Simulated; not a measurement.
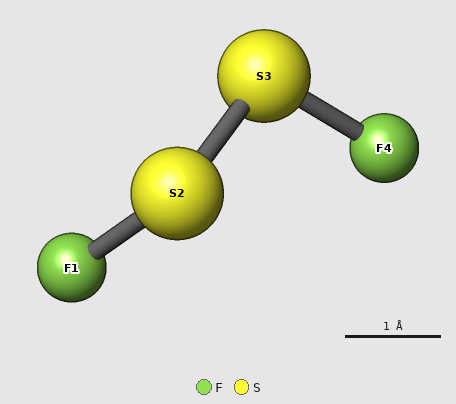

**Figure 1.** The structure as given in the input (ball-and-stick view, seen at a tilt; atoms are numbered from 1 in the order of the input).

# Geometry relaxation of S$_{2}$F$_{2}$

- system: S$_{2}$F$_{2}$ (Difluorodisulfane), SMILES FSSF
- method: BLYP/cc-pVTZ, RKS

The geometry comes from this level: PBE0-D4/def2-TZVP. Figures and captions count atoms from 1; the log counts them from 0 in places.

## The input
```yaml
crystal:
  periodic: [false, false, false]
  atoms:
    - {symbol: F, position_ang: [-1.783750, -0.199930, -0.621590]}
    - {symbol: S, position_ang: [-0.467670, 0.764150, -0.632370]}
    - {symbol: S, position_ang: [1.044990, -0.276390, -0.184720]}
    - {symbol: F, position_ang: [1.206410, -0.287820, 1.438680]}
basis:
  gaussian: {orbitals: cc-pVTZ}
hamiltonian: {xc: {name: BLYP}}
relax: {f_tol: 0.002}
output: {orbitals: {seedname: orbitals}}
```

Command:
```bash
dft run run.yaml --threads 1 --pin off --max-ram 3480MiB --events-out events.jsonl --progress --plain --runs-dir runs
```

## Log
```
The last accepted step is kept in runs//last_step.txt (removed where the run ends without a failure and the disk answers)
Functional definition: BLYP
  name "BLYP"
  parameter beta = 0.0042
  parameter a = 0.04918
  parameter b = 0.132
  parameter c = 0.2533
  parameter d = 0.349
  exchange = b88_x(beta = beta)
  correlation = lyp_c(a = a, b = b, c = c, d = d)
828 factors; their error is unknown
mean field evaluation 1: about -27103.9979 eV, gradient 4.5e1 eV
mean field evaluation 2: about -27087.6055 eV, gradient 1.1e2 eV
mean field evaluation 4: about -27106.5958 eV, gradient 3.4e0 eV
mean field evaluation 8: about -27106.6291 eV, gradient 3.3e-2 eV
mean field evaluation 16: about -27106.5824 eV, gradient 1.9e-4 eV
mean field -27106.58240265 eV, -996.1485297960 hartree, gradient 3.3e-5 eV, S^2 0.000000; 0 other end points of the search recorded, 0 dependent functions left out
the calculation of the forces begins
reference -27106.58264638 eV, -996.1485387529 hartree; 25, 25 occupied and 103, 103 virtual orbitals, 828 factors
relax step   1: F+E_penalty+E_count = -27106.58240265 eV  Δ(F+E_penalty+E_count) = +0.000e0 eV  max|allowed force component| = 1.617e0 eV/Å  Δτ_max = 0.0000 Å  (29 SCF iters, accepted)
these checks for a lower state are left out or cut short: starts, cluster_reference, orbital_swaps, neighbouring_geometries, increment
828 factors; their error is unknown
mean field -27106.67343829 eV, -996.1518752941 hartree, gradient 2.1e-5 eV, S^2 0.000000; 0 other end points of the search recorded, 0 dependent functions left out
the calculation of the forces begins
reference -27106.67368276 eV, -996.1518842780 hartree; 25, 25 occupied and 103, 103 virtual orbitals, 828 factors
relax step   2: F+E_penalty+E_count = -27106.67343829 eV  Δ(F+E_penalty+E_count) = -9.104e-2 eV  max|allowed force component| = 9.917e-1 eV/Å  Δτ_max = 0.0561 Å  (28 SCF iters, accepted)
these checks for a lower state are left out or cut short: starts, cluster_reference, orbital_swaps, neighbouring_geometries, increment
828 factors; their error is unknown
mean field evaluation 32: about -27106.7141 eV, gradient 1.6e-3 eV
mean field -27106.71405128 eV, -996.1533677938 hartree, gradient 1.7e-5 eV, S^2 0.000000; 0 other end points of the search recorded, 0 dependent functions left out
the calculation of the forces begins
reference -27106.71429584 eV, -996.1533767811 hartree; 25, 25 occupied and 103, 103 virtual orbitals, 828 factors
relax step   3: F+E_penalty+E_count = -27106.71405128 eV  Δ(F+E_penalty+E_count) = -4.061e-2 eV  max|allowed force component| = 3.261e-1 eV/Å  Δτ_max = 0.0242 Å  (30 SCF iters, accepted)
these checks for a lower state are left out or cut short: starts, cluster_reference, orbital_swaps, neighbouring_geometries, increment
828 factors; their error is unknown
mean field -27106.70113359 eV, -996.1528930775 hartree, gradient 1.9e-5 eV, S^2 0.000000; 0 other end points of the search recorded, 0 dependent functions left out
the calculation of the forces begins
reference -27106.70138045 eV, -996.1529021493 hartree; 25, 25 occupied and 103, 103 virtual orbitals, 828 factors
relax step   4: F+E_penalty+E_count = -27106.70113359 eV  Δ(F+E_penalty+E_count) = +1.292e-2 eV  max|allowed force component| = 2.925e-1 eV/Å  Δτ_max = 0.0831 Å  (30 SCF iters, rejected (line search))
these checks for a lower state are left out or cut short: starts, cluster_reference, orbital_swaps, neighbouring_geometries, increment
828 factors; their error is unknown
mean field -27106.71953962 eV, -996.1535694867 hartree, gradient 1.7e-5 eV, S^2 0.000000; 0 other end points of the search recorded, 0 dependent functions left out
the calculation of the forces begins
reference -27106.71978482 eV, -996.1535784977 hartree; 25, 25 occupied and 103, 103 virtual orbitals, 828 factors
relax step   5: F+E_penalty+E_count = -27106.71953962 eV  Δ(F+E_penalty+E_count) = -5.488e-3 eV  max|allowed force component| = 9.301e-2 eV/Å  Δτ_max = 0.0233 Å  (30 SCF iters, accepted)
these checks for a lower state are left out or cut short: starts, cluster_reference, orbital_swaps, neighbouring_geometries, increment
828 factors; their error is unknown
mean field -27106.71988914 eV, -996.1535823312 hartree, gradient 1.7e-5 eV, S^2 0.000000; 0 other end points of the search recorded, 0 dependent functions left out
the calculation of the forces begins
reference -27106.72013423 eV, -996.1535913383 hartree; 25, 25 occupied and 103, 103 virtual orbitals, 828 factors
relax step   6: F+E_penalty+E_count = -27106.71988914 eV  Δ(F+E_penalty+E_count) = -3.495e-4 eV  max|allowed force component| = 4.082e-2 eV/Å  Δτ_max = 0.0029 Å  (32 SCF iters, accepted)
these checks for a lower state are left out or cut short: starts, cluster_reference, orbital_swaps, neighbouring_geometries, increment
828 factors; their error is unknown
mean field evaluation 64: about -27106.7200 eV, gradient 1.5e-3 eV
mean field -27106.71999679 eV, -996.1535862871 hartree, gradient 1.7e-5 eV, S^2 0.000000; 0 other end points of the search recorded, 0 dependent functions left out
the calculation of the forces begins
reference -27106.72024186 eV, -996.1535952935 hartree; 25, 25 occupied and 103, 103 virtual orbitals, 828 factors
relax step   7: F+E_penalty+E_count = -27106.71999679 eV  Δ(F+E_penalty+E_count) = -1.076e-4 eV  max|allowed force component| = 6.802e-3 eV/Å  Δτ_max = 0.0019 Å  (31 SCF iters, accepted)
these checks for a lower state are left out or cut short: starts, cluster_reference, orbital_swaps, neighbouring_geometries, increment
828 factors; their error is unknown
mean field -27106.72000284 eV, -996.1535865096 hartree, gradient 6.7e-5 eV, S^2 0.000000; 0 other end points of the search recorded, 0 dependent functions left out
the calculation of the forces begins
reference -27106.72024793 eV, -996.1535955163 hartree; 25, 25 occupied and 103, 103 virtual orbitals, 828 factors
relax step   8: F+E_penalty+E_count = -27106.72000284 eV  Δ(F+E_penalty+E_count) = -6.053e-6 eV  max|allowed force component| = 1.992e-3 eV/Å  Δτ_max = 0.0008 Å  (21 SCF iters, accepted)
```

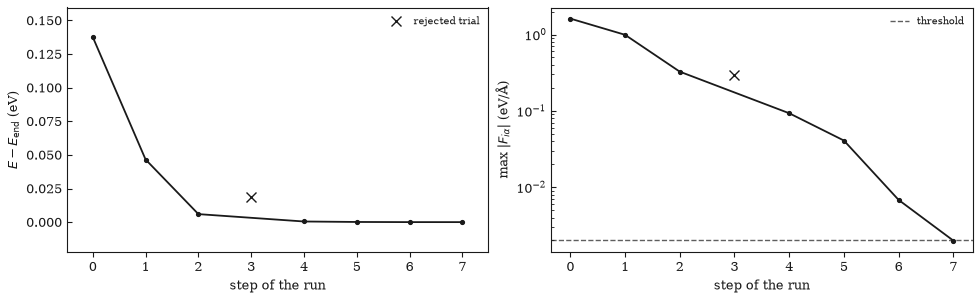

**Figure 2.** Progress of the relaxation, step by step (the first geometry is step 0 here and step 1 in the log).

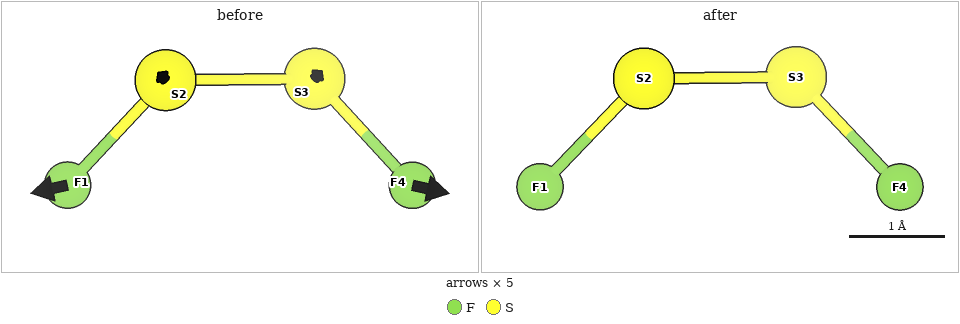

**Figure 3.** Before (left) and after (right) the relaxation, at one scale (ball-and-stick view, seen on its broad side). The black arrows give the displacements, magnified 5 times. The largest moves after the best rigid fit, 0.081 Å, are those of F1 and F4. Largest moves by element: F 0.081 Å, S 0.028 Å. Among the contacts that change: F1–S2 1.631 → 1.701 Å, S2–S3 1.890 → 1.933 Å. The energy falls by 0.138 eV in 7 geometry steps. The largest force component goes from 1.6 to 0.002 eV/Å. The line search rejected the trial step at point 3 (counted from 0) and went back. (Atoms are counted from 1 in the order of the input.)

```
828 factors; their error is unknown
mean field -27106.72000284 eV, -996.1535865096 hartree, gradient 6.7e-5 eV, S^2 0.000000; 1 other end points of the search recorded, 0 dependent functions left out
the calculation of the forces begins
reference -27106.72024793 eV, -996.1535955163 hartree; 25, 25 occupied and 103, 103 virtual orbitals, 828 factors
Total energy: -27106.72024793 eV, -996.1535955163 hartree
Atom 0 at    -1.858278    -0.205901    -0.653649 Å, force    -0.001992    -0.000415    -0.000375 eV/Å
Atom 1 at    -0.475239     0.784544    -0.649709 Å, force    -0.000800     0.001394    -0.001013 eV/Å
Atom 2 at     1.070962    -0.281236    -0.193426 Å, force     0.001774    -0.000571    -0.000367 eV/Å
Atom 3 at     1.262536    -0.297397     1.496784 Å, force     0.001017    -0.000409     0.001754 eV/Å
Dipole moment:     0.184636     0.155990    -0.261316 e Å
```

## Trajectory as extended XYZ (Å, eV, eV/Å), 8 frames, from step=1 to step=8
```
4
Properties=species:S:1:pos:R:3:forces:R:3 step=1 energy=-27106.58240
F    -1.7837   -0.1999   -0.6216   -1.3655  -0.8983  -0.0134
S    -0.4677    0.7641   -0.6324    0.2059   1.6027  -0.3854
S     1.0450   -0.2764   -0.1847    0.9270  -0.6456  -1.2180
F     1.2064   -0.2878    1.4387    0.2326  -0.0588   1.6168
4
Properties=species:S:1:pos:R:3:forces:R:3 step=2 energy=-27106.67344
F    -1.8306   -0.1939   -0.6518   -0.8003  -0.5931   0.0082
S    -0.4881    0.7694   -0.6431    0.6381   0.7194  -0.0474
S     1.0649   -0.2820   -0.1734    0.0684  -0.1225  -0.9525
F     1.2538   -0.2934    1.4682    0.0938  -0.0038   0.9917
4
Properties=species:S:1:pos:R:3:forces:R:3 step=3 energy=-27106.71405
F    -1.8450   -0.2050   -0.6364   -0.2001  -0.1562  -0.0392
S    -0.4797    0.7838   -0.6606    0.3261   0.0847   0.0855
S     1.0810   -0.2758   -0.1904   -0.1773   0.0411  -0.2962
F     1.2437   -0.3030    1.4874    0.0512   0.0305   0.2498
4
Properties=species:S:1:pos:R:3:forces:R:3 step=4 energy=-27106.70113 accepted=F
F    -1.8783   -0.2013   -0.7124    0.0700   0.1031   0.1646
S    -0.4892    0.7884   -0.6099    0.0495  -0.2580  -0.1726
S     1.0488   -0.3156   -0.1822   -0.0087   0.2925   0.1149
F     1.3186   -0.2716    1.5045   -0.1108  -0.1376  -0.1069
4
Properties=species:S:1:pos:R:3:forces:R:3 step=5 energy=-27106.71954
F    -1.8574   -0.2073   -0.6560    0.0096   0.0281   0.0097
S    -0.4767    0.7880   -0.6466    0.0534  -0.0930  -0.0040
S     1.0708   -0.2860   -0.1943   -0.0639   0.0841   0.0189
F     1.2633   -0.2946    1.4968    0.0009  -0.0192  -0.0246
4
Properties=species:S:1:pos:R:3:forces:R:3 step=6 energy=-27106.71989
F    -1.8566   -0.2068   -0.6532   -0.0070   0.0073   0.0013
S    -0.4758    0.7864   -0.6488    0.0364  -0.0396   0.0002
S     1.0713   -0.2832   -0.1941   -0.0350   0.0408  -0.0023
F     1.2610   -0.2963    1.4961    0.0056  -0.0085   0.0008
4
Properties=species:S:1:pos:R:3:forces:R:3 step=7 energy=-27106.72000
F    -1.8576   -0.2061   -0.6532   -0.0068  -0.0017  -0.0009
S    -0.4752    0.7848   -0.6497    0.0056  -0.0005  -0.0013
S     1.0710   -0.2814   -0.1936   -0.0019   0.0037  -0.0041
F     1.2618   -0.2973    1.4964    0.0030  -0.0015   0.0062
4
Properties=species:S:1:pos:R:3:forces:R:3 step=8 energy=-27106.72000
F    -1.8583   -0.2059   -0.6536   -0.0020  -0.0004  -0.0004
S    -0.4752    0.7845   -0.6497   -0.0008   0.0014  -0.0010
S     1.0710   -0.2812   -0.1934    0.0018  -0.0006  -0.0004
F     1.2625   -0.2974    1.4968    0.0010  -0.0004   0.0018
```

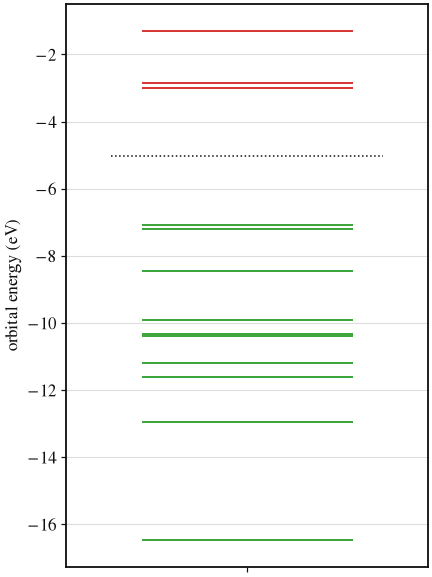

**Figure 4.** Orbital energies near the frontier; the dotted line parts filled from empty levels, and levels within 0.02 eV of each other stand side by side. Highest filled −7.07 eV, lowest empty −3.00 eV, 4.07 eV apart.

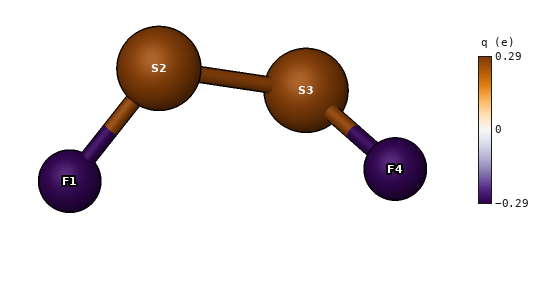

**Figure 5.** Mulliken charges, as the colour of each atom (ball-and-stick view, seen at a tilt; atoms are numbered from 1 in the order of the input). By element: F −0.28 and S +0.28 e.

## Results in brief

| quantity | value |
| --- | --- |
| outcome | converged |
| total energy | −996.153596 hartree |
| basis functions | 128 |
| largest force | 0.002 eV/Å |
| SCF solution under orbital rotations | stable |
| HOMO | −7.07 eV |
| LUMO | −3.00 eV |
| dipole moment | 1.71 D |
| hardware | 1 thread of Arm Neoverse V2, 24 GiB of memory available, shared host |
| wall time | 20 s |
| peak memory | 0.19 GiB |
